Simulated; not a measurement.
# Geometry relaxation, with input and output: ThAgSe₂ (part 1 of 2)

The run: geometry relaxation of ThAgSe₂ (R-3m, 4 atoms in the cell). Method and program: DFT PBEsol, scalar-relativistic, plane waves, PAW, no spin polarisation.

The structure was built on a prototype by a generator; it need not be a known phase. It belongs to a series of runs on one base structure; here: volume 37.920 Å³/atom.

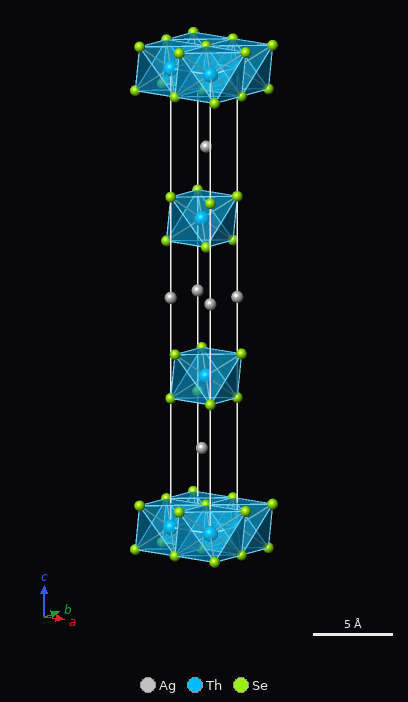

The structure as given in the input (polyhedral view of the cell 3 times as large as that of the calculation, set on its symmetry axes, seen slightly off an axis; polyhedra are completed across the faces of the cell).

Input:
```yaml
crystal:
  lattice:
    - [2.1182643561, 1.2229804962, 9.7584863242]
    - [-2.1182643561, 1.2229804962, 9.7584863242]
    - [0.0, -2.4459609924, 9.7584863242]
  atoms:
    - { symbol: Ag, position: [0.5, 0.5, 0.5] }
    - { symbol: Th, position: [0.0, 0.0, 0.0] }
    - { symbol: Se, position: [0.2807568714, 0.2807568714, 0.2807568714] }
    - { symbol: Se, position: [0.7192431286, 0.7192431286, 0.7192431286] }
basis:
  ecutwfc: 420
  ecutrho_ratio: 4
kpoints:
  mp_grid: { grid: [6, 6, 6] }
hamiltonian:
  xc: pbesol
scf:
  occupations: { method: gaussian, width: 0.05 }
output:
  forces: true
  stress: true
  eigenvalues: true
relax:
  f_tol: 0.01
  max_steps: 40
  cell: { stress_tol: 0.1, fix: [volume] }
```

Command:
```bash
dft run input.yaml --threads 4 --pin off --max-ram 4096MiB --backend cpu --events-out ev --progress --plain --runs-dir out
```

Output:
```
basis.fft_grid_basis auto: the FFT boxes are laid along the combinations [[1, 0, -1], [0, 1, -1], [0, 0, 1]] of the cell's own vectors, 4.237, 4.237 and 10.060 Å long. The dense box has 30×30×72 points. Along the cell's own vectors, as sized, it would have 72×72×72, 5.76 times as many. Of the 12 symmetry operations that the crystal satisfies within crystal.symmetry.tolerance (time reversal apart; of a slab, those that keep its plane) the dense box along the cell's own vectors carries 12, and the one as laid loses 8 of those. basis.fft_grid_basis: typed keeps the cell's own vectors: state it where this run's energies or levels are differenced outside the engine with another run's, or held beside a run that keeps those vectors.
Engine: dft, aarch64-unknown-linux-gnu
Pseudopotentials: kind: paw
Pseudopotential: Ag, paw, valence charge 19, recommended cutoff 420 eV (normal), Ag.paw
Pseudopotential: Th, paw, valence charge 12, recommended cutoff 420 eV (normal), Th.paw
Pseudopotential: Se, paw, valence charge 16, recommended cutoff 420 eV (normal), Se.paw
Functional definition: PBEsol
  exchange = pbesol_x
  correlation = pbesol_c
Crystal: 4 atoms, lattice volume = 151.682 Å³
Basis set: ecut = 420 eV, 2949 PW (Γ), FFT grids on a1−a3, a2−a3, a3, exchange–correlation on 60×60×144 points (8 copies of the dense FFT grid, shifted against one another)
Bands: 38, of which v1, the nominal top of the filled ones, is band 32 counted from 1 (31 counted from 0)
Symmetry: 12 space group operations
Space group: R-3m (ITA 166), of the structure as read, at distance tolerance 5.3e-5 Å
k-points: 32 of 216
Non-local potential: Ag, projectors of the file, l = 0: 3, l = 1: 2, l = 2: 2, l = 3: 1
Non-local potential: Th, projectors of the file, l = 0: 3, l = 1: 2, l = 2: 2, l = 3: 3
Non-local potential: Se, projectors of the file, l = 0: 2, l = 1: 2, l = 2: 3, l = 3: 1
PAW form: soft (Blöchl's): semilocal exchange-correlation on the pseudo side does not see the compensation charge
PAW frozen core: Ag, regenerated for the run's functional, and the local potential with it (the file was generated under x = pbe(κ = 0.804, μ = 0.2195149727645171), c = pbe(β = 0.06672455060314922))
PAW frozen core: Th, regenerated for the run's functional, and the local potential with it (the file was generated under x = pbe(κ = 0.804, μ = 0.2195149727645171), c = pbe(β = 0.06672455060314922))
PAW frozen core: Se, regenerated for the run's functional, and the local potential with it (the file was generated under x = pbe(κ = 0.804, μ = 0.2195149727645171), c = pbe(β = 0.06672455060314922))
PAW one-centre angular grid: Ag, 590 points (default); XC on 64 Gauss nodes
PAW one-centre angular grid: Th, 590 points (default); XC on 64 Gauss nodes
PAW one-centre angular grid: Se, 590 points (default); XC on 64 Gauss nodes
Initial density: superposition of atomic densities (neutral atoms: chi_scale 0, normalization atom), corrected by the library's trained network
Initial wavefunctions: pseudopotential atomic-orbital guess
Functional: x = pbesol(κ = 0.804, μ = 0.12345679012345678), c = pbesol(β = 0.046)
SCF iter   1: F=—  HF=-31429.189056 eV  |F-HF|=—  |Δ(HF+E_count)|=         —  Δρ=3.40e-3  dr2=2.96e-2  ethr=1.77e-3  ⟨swp⟩=5.3  Hψ=3908  notcnv=0
preconditioner: auto → LDOS  [metal: Δε(μ)=0.043 eV  Ē_g=8.309 eV  σ=0.050 eV  W_gap=0.46  n_scr=36 (ndim 8)  ℏωp=17.3 eV  f_vac=0.179  D(μ)=1.19/eV (n_scr^D=2)  β→1.0]
SCF iter   2: F=—  HF=-31429.206198 eV  |F-HF|=—  |Δ(HF+E_count)|=   1.71e-2  Δρ=5.16e-3  dr2=9.72e-2  ethr=4.70e-5  ⟨swp⟩=2.3  Hψ=2637  notcnv=0  defer=65
SCF iter   3: F=—  HF=-31429.185488 eV  |F-HF|=—  |Δ(HF+E_count)|=   2.07e-2  Δρ=8.54e-4  dr2=3.25e-3  ethr=4.70e-5  ⟨swp⟩=3.1  Hψ=2368  notcnv=0  defer=65
SCF iter   4: F=—  HF=-31429.184986 eV  |F-HF|=—  |Δ(HF+E_count)|=   5.02e-4  Δρ=5.53e-4  dr2=5.41e-4  ethr=5.17e-6  ⟨swp⟩=2.0  Hψ=1812  notcnv=0  defer=65
SCF iter   5: F=—  HF=-31429.184848 eV  |F-HF|=—  |Δ(HF+E_count)|=   1.38e-4  Δρ=7.54e-5  dr2=2.31e-5  ethr=8.58e-7  ⟨swp⟩=2.0  Hψ=2131  notcnv=0  defer=65
SCF iter   6: F=—  HF=-31429.184845 eV  |F-HF|=—  |Δ(HF+E_count)|=   3.53e-6  Δρ=3.09e-5  dr2=3.83e-6  ethr=3.67e-8  ⟨swp⟩=2.0  Hψ=1754  notcnv=0  defer=54
SCF iter   7: F=—  HF=-31429.184845 eV  |F-HF|=—  |Δ(HF+E_count)|=   4.15e-7  Δρ=8.14e-6  dr2=1.44e-7  ethr=6.08e-9  ⟨swp⟩=2.0  Hψ=1523  notcnv=0  defer=54
SCF iter   8: F=-31429.184845 eV  HF=-31429.184845 eV  |F-HF|=1.31e-10  |Δ(HF+E_count)|=   1.12e-7  Δρ=2.45e-6  dr2=1.18e-8  ethr=1.59e-10  ⟨swp⟩=9.1  Hψ=4824  notcnv=0
SCF 1 converged in 8 iterations: F = -31429.184845 eV  dr2 = 1.18e-8
  greatest PAW one-centre occupation: 1.001 electrons in one spin orbital (limit 2), on the Ag atom at site 0 (counted from 0), in its partial waves of l = 0
relax step   1: F+E_penalty+E_count = -31429.18484516 eV  Δ(F+E_penalty+E_count) = +0.000e0 eV  max|allowed force component| = 8.540e-2 eV/Å  Δτ_max = 0.0000 Å  P = -1.045 GPa  Ω = 151.682 Å³  fix = [volume]  reactions: volume -1.045 GPa  (8 SCF iters, dr2 threshold 1.00e-7 eV, accepted)
Initial density: handed on by an earlier stage of this run
Initial wavefunctions: those handed on with the density
iter 1 solved again at ethr=6.04e-6 eV; its pass at ethr=3.10e-3 eV (dr2=3.80e-3 eV) is discarded
SCF iter   1: F=—  HF=-31429.187108 eV  |F-HF|=—  |Δ(HF+E_count)|=         —  Δρ=1.60e-3  dr2=3.72e-3  ethr=6.04e-6  ⟨swp⟩=2.4  Hψ=6157  notcnv=0
preconditioner: auto → LDOS  [metal: Δε(μ)=0.048 eV  Ē_g=8.316 eV  σ=0.050 eV  W_gap=0.50  n_scr=36 (ndim 8)  ℏωp=17.3 eV  f_vac=0.170  D(μ)=1.16/eV (n_scr^D=2)  β→1.0]
SCF iter   2: F=—  HF=-31429.186835 eV  |F-HF|=—  |Δ(HF+E_count)|=   2.73e-4  Δρ=1.08e-3  dr2=3.17e-3  ethr=5.91e-6  ⟨swp⟩=2.0  Hψ=2304  notcnv=0
SCF iter   3: F=—  HF=-31429.185807 eV  |F-HF|=—  |Δ(HF+E_count)|=   1.03e-3  Δρ=1.41e-4  dr2=1.26e-4  ethr=5.03e-6  ⟨swp⟩=2.0  Hψ=1736  notcnv=0
SCF iter   4: F=—  HF=-31429.185804 eV  |F-HF|=—  |Δ(HF+E_count)|=   2.32e-6  Δρ=1.03e-4  dr2=4.46e-5  ethr=2.01e-7  ⟨swp⟩=2.0  Hψ=1681  notcnv=0
SCF iter   5: F=—  HF=-31429.185796 eV  |F-HF|=—  |Δ(HF+E_count)|=   8.67e-6  Δρ=2.23e-5  dr2=1.66e-6  ethr=7.08e-8  ⟨swp⟩=2.0  Hψ=1586  notcnv=0
SCF iter   6: F=-31429.185796 eV  HF=-31429.185796 eV  |F-HF|=9.99e-8  |Δ(HF+E_count)|=   8.23e-8  Δρ=7.13e-6  dr2=1.83e-7  ethr=6.35e-10  ⟨swp⟩=6.4  Hψ=5240  notcnv=0
SCF 2 converged in 6 iterations: F = -31429.185796 eV  dr2 = 1.83e-7
relax step   2: F+E_penalty+E_count = -31429.18579554 eV  Δ(F+E_penalty+E_count) = -9.504e-4 eV  max|allowed force component| = 7.513e-2 eV/Å  Δτ_max = 0.0253 Å  P = -1.480 GPa  Ω = 151.682 Å³  energy of the carried Pulay correction = +4.805e-18 eV  fix = [volume]  reactions: volume -1.480 GPa  (6 SCF iters, dr2 threshold 4.00e-7 eV, accepted)
iter 1 solved again at ethr=1.01e-6 eV; its pass at ethr=3.10e-3 eV (dr2=6.34e-4 eV) is discarded
SCF iter   1: F=—  HF=-31429.186874 eV  |F-HF|=—  |Δ(HF+E_count)|=         —  Δρ=6.69e-4  dr2=6.10e-4  ethr=1.01e-6  ⟨swp⟩=2.1  Hψ=5320  notcnv=0
preconditioner: auto → LDOS  [metal: Δε(μ)=0.046 eV  Ē_g=8.328 eV  σ=0.050 eV  W_gap=0.48  n_scr=36 (ndim 8)  ℏωp=17.3 eV  f_vac=0.171  D(μ)=1.20/eV (n_scr^D=2)  β→1.0]
SCF iter   2: F=—  HF=-31429.186819 eV  |F-HF|=—  |Δ(HF+E_count)|=   5.58e-5  Δρ=4.42e-4  dr2=4.73e-4  ethr=9.68e-7  ⟨swp⟩=2.0  Hψ=2100  notcnv=0
SCF iter   3: F=—  HF=-31429.186656 eV  |F-HF|=—  |Δ(HF+E_count)|=   1.63e-4  Δρ=4.30e-5  dr2=1.16e-5  ethr=7.51e-7  ⟨swp⟩=2.3  Hψ=1852  notcnv=0
SCF iter   4: F=—  HF=-31429.186654 eV  |F-HF|=—  |Δ(HF+E_count)|=   1.56e-6  Δρ=3.26e-5  dr2=4.59e-6  ethr=1.83e-8  ⟨swp⟩=2.0  Hψ=1666  notcnv=0
SCF iter   5: F=-31429.186653 eV  HF=-31429.186653 eV  |F-HF|=1.43e-7  |Δ(HF+E_count)|=   8.66e-7  Δρ=8.05e-6  dr2=2.19e-7  ethr=5.60e-10  ⟨swp⟩=3.7  Hψ=5112  notcnv=0
SCF 3 converged in 5 iterations: F = -31429.186653 eV  dr2 = 2.19e-7
relax step   3: F+E_penalty+E_count = -31429.18665307 eV  Δ(F+E_penalty+E_count) = -8.575e-4 eV  max|allowed force component| = 7.427e-3 eV/Å  Δτ_max = 0.0109 Å  P = -1.271 GPa  Ω = 151.682 Å³  energy of the carried Pulay correction = -9.610e-18 eV  fix = [volume]  reactions: volume -1.271 GPa  (5 SCF iters, dr2 threshold 3.53e-7 eV, accepted)
Initial wavefunctions: pseudopotential atomic-orbital guess (no wavefunctions were taken with the density)
iter 1 solved again at ethr=2.50e-7 eV; its pass at ethr=3.10e-3 eV (dr2=1.57e-4 eV) is discarded
SCF iter   1: F=—  HF=-31429.186515 eV  |F-HF|=—  |Δ(HF+E_count)|=         —  Δρ=7.61e-5  dr2=4.22e-7  ethr=2.50e-7  ⟨swp⟩=4.0  Hψ=7176  notcnv=0
preconditioner: auto → LDOS  [metal: Δε(μ)=0.046 eV  Ē_g=8.330 eV  σ=0.050 eV  W_gap=0.48  n_scr=36 (ndim 8)  ℏωp=17.3 eV  f_vac=0.171  D(μ)=1.20/eV (n_scr^D=2)  β→1.0]
SCF iter   2: F=—  HF=-31429.186647 eV  |F-HF|=—  |Δ(HF+E_count)|=   1.32e-4  Δρ=9.49e-6  dr2=3.05e-7  ethr=6.69e-10  ⟨swp⟩=2.6  Hψ=2249  notcnv=0
SCF iter   3: F=—  HF=-31429.186647 eV  |F-HF|=—  |Δ(HF+E_count)|=   4.89e-7  Δρ=7.46e-6  dr2=1.96e-7  ethr=4.84e-10  ⟨swp⟩=2.0  Hψ=2100  notcnv=0
SCF iter   4: F=—  HF=-31429.186647 eV  |F-HF|=—  |Δ(HF+E_count)|=   3.38e-7  Δρ=3.04e-6  dr2=2.06e-8  ethr=3.12e-10  ⟨swp⟩=2.0  Hψ=1584  notcnv=0
SCF iter   5: F=—  HF=-31429.186647 eV  |F-HF|=—  |Δ(HF+E_count)|=   5.83e-8  Δρ=7.20e-7  dr2=2.17e-9  ethr=3.28e-11  ⟨swp⟩=2.1  Hψ=1705  notcnv=0
SCF iter   6: F=-31429.186647 eV  HF=-31429.186647 eV  |F-HF|=9.09e-11  |Δ(HF+E_count)|=  5.46e-11  Δρ=1.84e-7  dr2=9.18e-11  ethr=1.00e-12  ⟨swp⟩=3.2  Hψ=4879  notcnv=0
SCF 4 converged in 6 iterations: F = -31429.186647 eV  dr2 = 9.18e-11
relax step   4: F+E_penalty+E_count = -31429.18664725 eV  Δ(F+E_penalty+E_count) = +5.821e-6 eV  max|allowed force component| = 7.535e-3 eV/Å  Δτ_max = 0.0000 Å  P = -1.271 GPa  Ω = 151.682 Å³  fix = [volume]  reactions: volume -1.271 GPa  stress off target by 5.82e-2 GPa on what of the cell is left free  SCF on the basis re-selected at this cell (its energy is not comparable with the rows above)  (6 SCF iters)
```

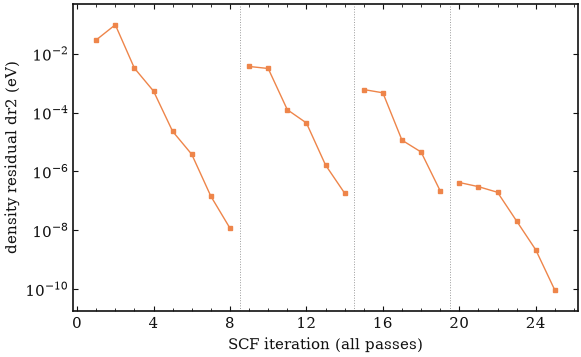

Convergence of the self-consistent field: density residual dr2 against the SCF iteration. The dotted lines part the SCF passes of the relaxation: geometry steps, rejected trials and re-solves on a re-selected basis. The passes take 8, 6, 5 and 6 iterations.

Cost: the PBEsol fixed-volume relaxation behind this (4 atoms in its input) took 14 s of wall time on 4 threads of Arm Neoverse V1, with a peak memory of 0.61 GiB. The host was shared, so the time is rough. The program was a development build.
